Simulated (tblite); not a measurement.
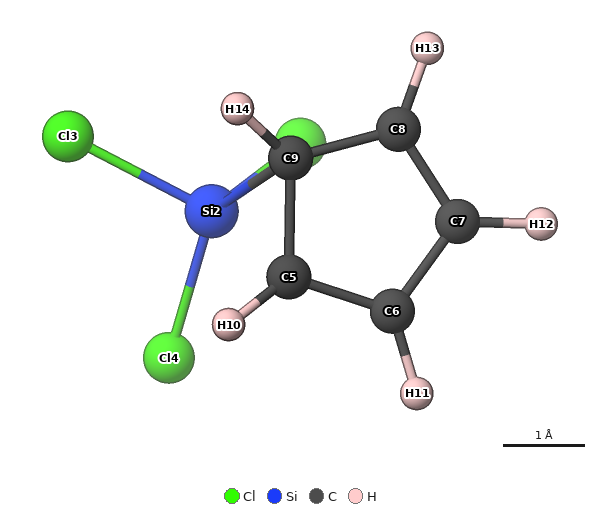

The starting structure (ball-and-stick view, seen at a tilt; atoms are numbered from 1 in the order of the input). Bond lengths as drawn: Cl–Si 2.02 to 2.05 Å, C–C 1.38 to 1.48 Å, C–H 1.07 to 1.08 Å and C–Si 2.08 Å.

C₅H₅Cl₃Si: saddle-point search

System: C₅H₅Cl₃Si, SMILES Cl[Si](Cl)(Cl)C1C=CC=C1.
Method: GFN2-xTB saddle search (eigenvector following) and harmonic vibrations, gas phase (tblite 0.8.0).

### Output
```
step      E/eV     max force
  0    -780.77320   0.0504
  1    -780.77808   0.0412
  2    -780.78358   0.0830
  3    -780.78036   0.0181
  4    -780.78374   0.0279
  5    -780.78737   0.0318
  6    -780.79113   0.0227
  7    -780.79618   0.0481
  8    -780.79323   0.0180
  9    -780.79610   0.0221
 10    -780.79887   0.0244
 11    -780.80149   0.0180
 12    -780.80473   0.0305
 13    -780.80743   0.0352
 14    -780.80947   0.0343
 15    -780.81087   0.0544
 16    -780.81127   0.0035
lowest wavenumbers (cm-1): -288.3 39.0 111.0 128.7 140.0 173.0
```

### Trajectory as extended XYZ (Å, eV, eV/Å), 12 frames, from step=0 to step=16
```
14
Properties=species:S:1:pos:R:3:forces:R:3 step=0 energy=-780.77320
Cl    1.3562   -0.9460    2.0376   -0.0010   0.0130  -0.0090
Si    1.5884    0.1314    0.3399    0.0020  -0.0220  -0.0340
Cl    2.7313    1.7962    0.6042   -0.0300  -0.0040   0.0250
Cl    2.7640   -1.0695   -0.8395    0.0310  -0.0100  -0.0110
C    -0.0156    0.2666   -1.0830    0.0320  -0.0150   0.0360
C    -0.8139   -0.8764   -1.0086    0.0160  -0.0110   0.0100
C    -1.5602   -0.8316    0.1684   -0.0050  -0.0080   0.0040
C    -1.2721    0.3309    0.8520   -0.0090   0.0230  -0.0070
C    -0.2729    1.0457    0.1479   -0.0410   0.0190  -0.0070
H     0.4262    0.6645   -1.9799   -0.0130  -0.0120   0.0070
H    -0.8238   -1.6727   -1.7297   -0.0160   0.0100  -0.0110
H    -2.2554   -1.5863    0.4883    0.0030   0.0010  -0.0100
H    -1.6923    0.6330    1.7929    0.0180  -0.0040   0.0170
H    -0.1599    2.1142    0.2097    0.0130   0.0190  -0.0100
14
Properties=species:S:1:pos:R:3:forces:R:3 step=1 energy=-780.77808
Cl    1.3362   -1.0021    1.9921    0.0030   0.0060  -0.0300
Si    1.5909    0.1345    0.3369    0.0210   0.0030   0.0030
Cl    2.7082    1.8019    0.7013   -0.0240  -0.0320   0.0100
Cl    2.8101   -0.9996   -0.8674   -0.0060   0.0240   0.0120
C    -0.0201    0.2467   -1.0924    0.0010  -0.0080   0.0050
C    -0.8239   -0.8893   -0.9983    0.0010   0.0010   0.0060
C    -1.5633   -0.8241    0.1834    0.0040   0.0060   0.0000
C    -1.2641    0.3453    0.8495    0.0010   0.0020  -0.0040
C    -0.2648    1.0459    0.1283   -0.0030   0.0010  -0.0060
H     0.4216    0.6272   -1.9964   -0.0050  -0.0080   0.0040
H    -0.8503   -1.6901   -1.7142   -0.0030   0.0020   0.0060
H    -2.2617   -1.5708    0.5144    0.0030   0.0050   0.0020
H    -1.6695    0.6588    1.7936    0.0050   0.0020  -0.0040
H    -0.1492    2.1159    0.1690    0.0020  -0.0040  -0.0060
14
Properties=species:S:1:pos:R:3:forces:R:3 step=2 energy=-780.78358
Cl    1.3090   -1.0735    1.9291    0.0160   0.0310  -0.0660
Si    1.5924    0.1368    0.3300    0.0390   0.0000   0.0280
Cl    2.6891    1.7968    0.7994   -0.0430  -0.0710   0.0000
Cl    2.8518   -0.9230   -0.9039   -0.0300   0.0470   0.0370
C    -0.0218    0.2289   -1.0979   -0.0040  -0.0110   0.0000
C    -0.8280   -0.9035   -0.9817   -0.0010   0.0130   0.0110
C    -1.5634   -0.8159    0.2011    0.0080   0.0140   0.0000
C    -1.2595    0.3648    0.8459    0.0050  -0.0080  -0.0100
C    -0.2615    1.0506    0.1088    0.0070  -0.0080  -0.0070
H     0.4168    0.5930   -2.0102   -0.0060  -0.0090   0.0080
H    -0.8597   -1.7157   -1.6846   -0.0010   0.0010   0.0110
H    -2.2626   -1.5553    0.5470    0.0060   0.0090   0.0030
H    -1.6603    0.6950    1.7863    0.0040   0.0040  -0.0080
H    -0.1423    2.1209    0.1305    0.0000  -0.0110  -0.0060
14
Properties=species:S:1:pos:R:3:forces:R:3 step=4 energy=-780.78374
Cl    1.3130   -1.0673    1.9309    0.0010   0.0000  -0.0260
Si    1.5922    0.1362    0.3298    0.0110   0.0000   0.0070
Cl    2.6876    1.7934    0.7940   -0.0140  -0.0210   0.0120
Cl    2.8486   -0.9263   -0.9000   -0.0030   0.0220   0.0060
C    -0.0211    0.2298   -1.0971   -0.0010  -0.0050  -0.0010
C    -0.8277   -0.9026   -0.9824   -0.0010   0.0010   0.0050
C    -1.5632   -0.8161    0.1998    0.0020   0.0050   0.0020
C    -1.2597    0.3638    0.8458    0.0010   0.0000  -0.0030
C    -0.2621    1.0504    0.1097    0.0020  -0.0020  -0.0040
H     0.4167    0.5951   -2.0090   -0.0020  -0.0070   0.0000
H    -0.8589   -1.7140   -1.6860   -0.0010  -0.0020   0.0070
H    -2.2624   -1.5557    0.5449    0.0020   0.0050   0.0050
H    -1.6608    0.6929    1.7864    0.0020   0.0050  -0.0040
H    -0.1422    2.1203    0.1330    0.0010  -0.0020  -0.0060
14
Properties=species:S:1:pos:R:3:forces:R:3 step=5 energy=-780.78737
Cl    1.3002   -1.1061    1.8928    0.0030   0.0010  -0.0280
Si    1.5927    0.1365    0.3251    0.0140   0.0000   0.0080
Cl    2.6750    1.7862    0.8481   -0.0170  -0.0250   0.0100
Cl    2.8708   -0.8818   -0.9196   -0.0050   0.0250   0.0080
C    -0.0211    0.2200   -1.0991   -0.0010  -0.0050  -0.0010
C    -0.8293   -0.9104   -0.9722   -0.0010   0.0020   0.0050
C    -1.5632   -0.8112    0.2096    0.0020   0.0050   0.0020
C    -1.2576    0.3752    0.8434    0.0020  -0.0010  -0.0030
C    -0.2611    1.0533    0.0989    0.0020  -0.0020  -0.0050
H     0.4139    0.5765   -2.0158   -0.0030  -0.0070   0.0010
H    -0.8621   -1.7288   -1.6678   -0.0010  -0.0020   0.0080
H    -2.2626   -1.5465    0.5632    0.0020   0.0050   0.0050
H    -1.6575    0.7142    1.7810    0.0020   0.0050  -0.0050
H    -0.1381    2.1230    0.1124    0.0010  -0.0030  -0.0070
14
Properties=species:S:1:pos:R:3:forces:R:3 step=7 energy=-780.79618
Cl    1.2759   -1.1953    1.8003    0.0090   0.0120  -0.0360
Si    1.5940    0.1357    0.3130    0.0230   0.0000   0.0140
Cl    2.6401    1.7621    0.9756   -0.0250  -0.0410   0.0020
Cl    2.9223   -0.7733   -0.9635   -0.0150   0.0310   0.0190
C    -0.0197    0.1963   -1.1027   -0.0020  -0.0060   0.0000
C    -0.8332   -0.9288   -0.9477   -0.0020   0.0050   0.0060
C    -1.5633   -0.7991    0.2323    0.0040   0.0080   0.0010
C    -1.2529    0.4027    0.8371    0.0020  -0.0030  -0.0050
C    -0.2597    1.0603    0.0729    0.0030  -0.0040  -0.0060
H     0.4068    0.5324   -2.0311   -0.0040  -0.0080   0.0030
H    -0.8691   -1.7634   -1.6234   -0.0010   0.0010   0.0100
H    -2.2636   -1.5236    0.6060    0.0030   0.0070   0.0040
H    -1.6504    0.7652    1.7669    0.0030   0.0040  -0.0070
H    -0.1270    2.1287    0.0644    0.0010  -0.0050  -0.0060
14
Properties=species:S:1:pos:R:3:forces:R:3 step=8 energy=-780.79323
Cl    1.2850   -1.1634    1.8324   -0.0020  -0.0090  -0.0140
Si    1.5935    0.1357    0.3170    0.0030   0.0000   0.0000
Cl    2.6516    1.7694    0.9306   -0.0070  -0.0070   0.0150
Cl    2.9039   -0.8112   -0.9475    0.0050   0.0160  -0.0030
C    -0.0200    0.2047   -1.1013    0.0000  -0.0030   0.0000
C    -0.8318   -0.9222   -0.9562   -0.0010  -0.0020   0.0040
C    -1.5632   -0.8033    0.2242    0.0000   0.0020   0.0030
C    -1.2546    0.3931    0.8392    0.0010   0.0030  -0.0010
C    -0.2604    1.0579    0.0820    0.0010   0.0000  -0.0040
H     0.4092    0.5480   -2.0256   -0.0010  -0.0060  -0.0010
H    -0.8665   -1.7511   -1.6388   -0.0010  -0.0040   0.0060
H    -2.2631   -1.5316    0.5910    0.0000   0.0030   0.0050
H    -1.6529    0.7472    1.7717    0.0010   0.0060  -0.0020
H    -0.1308    2.1267    0.0814    0.0010   0.0000  -0.0060
14
Properties=species:S:1:pos:R:3:forces:R:3 step=10 energy=-780.79887
Cl    1.2726   -1.2198    1.7719    0.0020  -0.0030  -0.0190
Si    1.5944    0.1342    0.3088    0.0090   0.0000   0.0030
Cl    2.6266    1.7506    1.0126   -0.0130  -0.0180   0.0100
Cl    2.9367   -0.7391   -0.9748   -0.0020   0.0200   0.0040
C    -0.0184    0.1891   -1.1030    0.0000  -0.0040   0.0000
C    -0.8345   -0.9339   -0.9400   -0.0010   0.0000   0.0040
C    -1.5635   -0.7951    0.2386    0.0010   0.0040   0.0020
C    -1.2517    0.4111    0.8348    0.0010   0.0010  -0.0020
C    -0.2599    1.0624    0.0651    0.0010  -0.0010  -0.0040
H     0.4045    0.5194   -2.0351   -0.0020  -0.0060   0.0000
H    -0.8709   -1.7735   -1.6095   -0.0010  -0.0020   0.0070
H    -2.2642   -1.5160    0.6183    0.0010   0.0040   0.0050
H    -1.6488    0.7806    1.7619    0.0020   0.0050  -0.0040
H    -0.1229    2.1300    0.0506    0.0010  -0.0020  -0.0060
14
Properties=species:S:1:pos:R:3:forces:R:3 step=11 energy=-780.80149
Cl    1.2690   -1.2466    1.7417    0.0010  -0.0060  -0.0140
Si    1.5948    0.1328    0.3044    0.0050   0.0000   0.0010
Cl    2.6124    1.7387    1.0524   -0.0090  -0.0110   0.0110
Cl    2.9524   -0.7023   -0.9872    0.0010   0.0160   0.0000
C    -0.0172    0.1813   -1.1034    0.0000  -0.0030   0.0000
C    -0.8358   -0.9395   -0.9319   -0.0010  -0.0010   0.0030
C    -1.5638   -0.7909    0.2454    0.0010   0.0030   0.0020
C    -1.2503    0.4201    0.8323    0.0010   0.0020  -0.0020
C    -0.2601    1.0646    0.0566    0.0010   0.0000  -0.0040
H     0.4020    0.5053   -2.0394   -0.0010  -0.0050  -0.0010
H    -0.8730   -1.7843   -1.5946   -0.0010  -0.0030   0.0060
H    -2.2649   -1.5079    0.6316    0.0000   0.0040   0.0040
H    -1.6470    0.7973    1.7565    0.0010   0.0050  -0.0030
H    -0.1185    2.1314    0.0357    0.0010  -0.0010  -0.0050
14
Properties=species:S:1:pos:R:3:forces:R:3 step=13 energy=-780.80743
Cl    1.2630   -1.3209    1.6577    0.0080   0.0080  -0.0190
Si    1.5963    0.1279    0.2922    0.0190   0.0000   0.0070
Cl    2.5707    1.7031    1.1623   -0.0180  -0.0300  -0.0040
Cl    2.9955   -0.5974   -1.0212   -0.0140   0.0210   0.0170
C    -0.0133    0.1593   -1.1041    0.0000  -0.0020   0.0000
C    -0.8400   -0.9550   -0.9090   -0.0020   0.0030   0.0040
C    -1.5651   -0.7786    0.2642    0.0020   0.0050   0.0000
C    -1.2468    0.4455    0.8251    0.0010  -0.0020  -0.0040
C    -0.2605    1.0704    0.0331    0.0010  -0.0020  -0.0040
H     0.3952    0.4654   -2.0509   -0.0030  -0.0050   0.0030
H    -0.8790   -1.8144   -1.5527   -0.0010   0.0020   0.0070
H    -2.2679   -1.4843    0.6680    0.0020   0.0050   0.0020
H    -1.6426    0.8442    1.7407    0.0020   0.0020  -0.0060
H    -0.1055    2.1347   -0.0055    0.0010  -0.0040  -0.0040
14
Properties=species:S:1:pos:R:3:forces:R:3 step=14 energy=-780.80947
Cl    1.2647   -1.3566    1.6163    0.0090   0.0090  -0.0150
Si    1.5972    0.1244    0.2861    0.0200   0.0000   0.0050
Cl    2.5474    1.6818    1.2151   -0.0160  -0.0290  -0.0090
Cl    3.0156   -0.5432   -1.0362   -0.0160   0.0180   0.0190
C    -0.0108    0.1482   -1.1038    0.0000  -0.0010   0.0010
C    -0.8423   -0.9624   -0.8975   -0.0020   0.0030   0.0030
C    -1.5662   -0.7722    0.2730    0.0020   0.0040   0.0000
C    -1.2452    0.4583    0.8211    0.0010  -0.0020  -0.0040
C    -0.2611    1.0731    0.0214    0.0010  -0.0020  -0.0040
H     0.3919    0.4455   -2.0560   -0.0030  -0.0040   0.0040
H    -0.8820   -1.8289   -1.5314   -0.0010   0.0030   0.0060
H    -2.2701   -1.4717    0.6854    0.0020   0.0040   0.0010
H    -1.6409    0.8678    1.7320    0.0020   0.0010  -0.0050
H    -0.0983    2.1359   -0.0255    0.0000  -0.0040  -0.0020
14
Properties=species:S:1:pos:R:3:forces:R:3 step=16 energy=-780.81127
Cl    1.2781   -1.4215    1.5409    0.0010   0.0010  -0.0010
Si    1.5995    0.1159    0.2751    0.0020   0.0000   0.0000
Cl    2.4998    1.6357    1.3093   -0.0010  -0.0020  -0.0010
Cl    3.0494   -0.4374   -1.0604   -0.0020   0.0020   0.0020
C    -0.0055    0.1271   -1.1024    0.0000   0.0000   0.0000
C    -0.8475   -0.9754   -0.8761    0.0000   0.0000   0.0000
C    -1.5691   -0.7593    0.2887    0.0000   0.0000   0.0000
C    -1.2424    0.4823    0.8128    0.0000   0.0000   0.0000
C    -0.2621    1.0776   -0.0006    0.0000   0.0000   0.0000
H     0.3860    0.4076   -2.0644    0.0000   0.0000   0.0000
H    -0.8889   -1.8549   -1.4915    0.0000   0.0000   0.0000
H    -2.2759   -1.4464    0.7164    0.0000   0.0000   0.0000
H    -1.6381    0.9121    1.7142    0.0000   0.0000  -0.0010
H    -0.0832    2.1367   -0.0621    0.0000  -0.0010   0.0000
```

This output came from the following input.

### The input
```
{"job": {"xc": "GFN2-xTB", "basis": "xTB", "kind": "saddle"}, "charge": 0, "multiplicity": 1}
Cl     1.356167    -0.946001     2.037592
Si     1.588412     0.131429     0.339881
Cl     2.731284     1.796169     0.604224
Cl     2.763951    -1.069494    -0.839534
C     -0.015565     0.266624    -1.083041
C     -0.813940    -0.876418    -1.008583
C     -1.560242    -0.831627     0.168374
C     -1.272094     0.330870     0.851978
C     -0.272854     1.045665     0.147905
H      0.426175     0.664481    -1.979912
H     -0.823771    -1.672709    -1.729748
H     -2.255404    -1.586289     0.488253
H     -1.692262     0.633049     1.792929
H     -0.159858     2.114250     0.209683
```

The first line tells a small driver script what to run in tblite; the rest is the geometry in Å.

Launched with:
```bash
OMP_NUM_THREADS=1 python <driver script> task.json out
```

### Key numbers

- outcome: converged
- total energy: −780.8113 eV
- point group: Cs
- hardware: 1 CPU thread, shared host
- wall time: 8.6 s
- peak memory: 0.19 GiB

Hardware used: one thread of Arm Neoverse V1. The machine was shared with other jobs.
